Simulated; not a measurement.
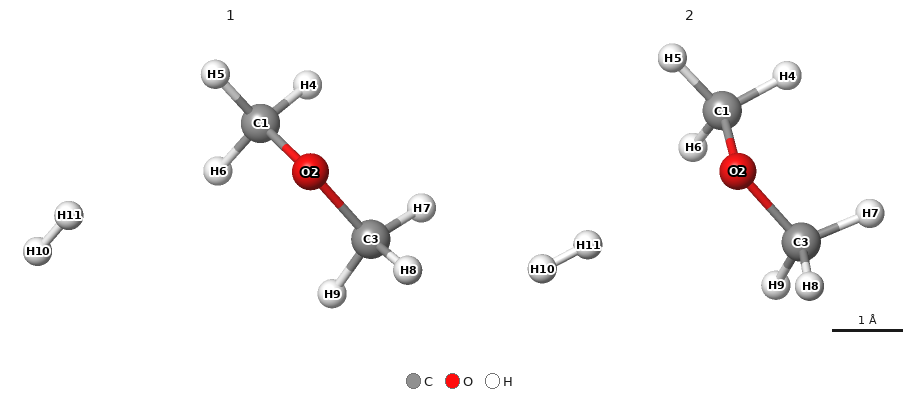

Two geometries of C2H8O, drawn at one scale. One is the start of a relaxation, the other its converged end. A ball-and-stick model, seen from a free direction.

The calculation used RKS PBE0/6-31G*. Settings: no spin polarisation; force threshold 0.02 eV/Å; at most 40 steps.

**Which of the two is the end point?**

Structure 2 is the relaxed one. The run prepares the start of a later molecular dynamics calculation, from a guessed geometry. The energy falls by 1.78 kcal/mol in 16 accepted moves (19 points after the start). The largest force component goes from 0.85 to 0.012 eV/Å. The line search rejected the trial steps at points 3, 9, 16 of the run, counted from 0. The forces were under the threshold at step 14 (counted from 0), but the run went on from there. The largest move after the best rigid fit is that of H11, 0.96 Å. By element the largest moves are H 0.96 Å, O 0.47 Å, C 0.42 Å. Near-neighbour distances that change, for instance: H10–H11 0.779 → 0.746 Å, C1–H4 1.097 → 1.102 Å, C1–H5 1.088 → 1.093 Å. The run took 27 s on 1 thread of Arm Neoverse V2 (shared host), peak memory 0.11 GiB.

Limits of the set-up: the start holds two separate molecules, 3.0 Å apart at their closest, whose relative position is a soft coordinate and is computed without a dispersion correction.
